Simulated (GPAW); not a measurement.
# FeSi: crystal density minus free atoms

FeSi (space group P2₁3, No. 198), with a = 4.465 Å. The map shows the electron density less that of free, spherical, neutral atoms set at the same places, in a plane through a Fe atom and its nearest Si neighbour. It comes from a PBE density from GPAW (a 450 eV cutoff and 5 × 5 × 5 k-points). The cell and the atoms were relaxed with PBE first. The run is spin-polarised and started ferromagnetic. Red marks more electrons than in the free atoms, blue fewer; grey discs hide the 0.65 Å about each nucleus in or near the plane.

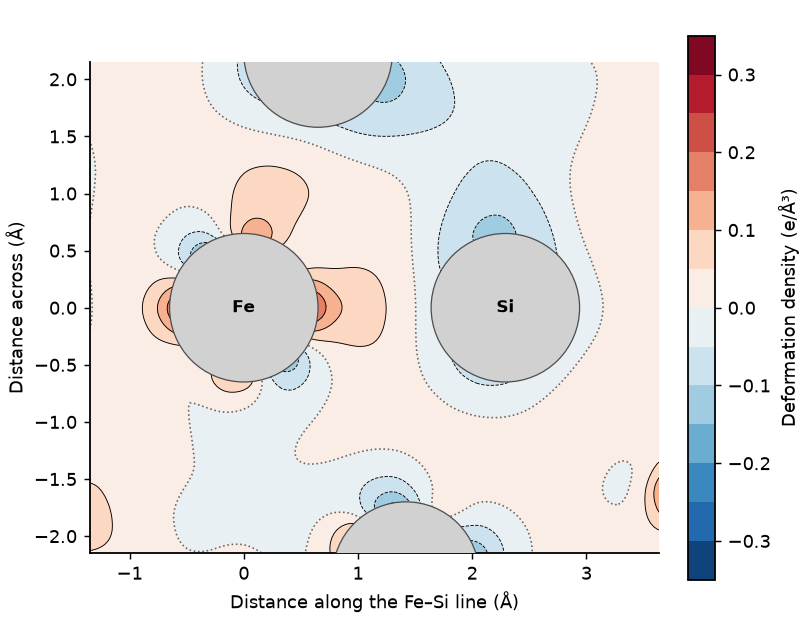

Fe and Si are 2.29 Å apart. Halfway between them the deformation density is 0.066 e/Å³.

Unless a measurement is named, the values are calculated.

Run time: 50 s on 4 MPI ranks of Arm Neoverse V1, shared host (GPAW, SCF and density, PBE, spin-polarised, FeSi, 8 atoms, k-mesh 5×5×5, cutoff 450 eV).
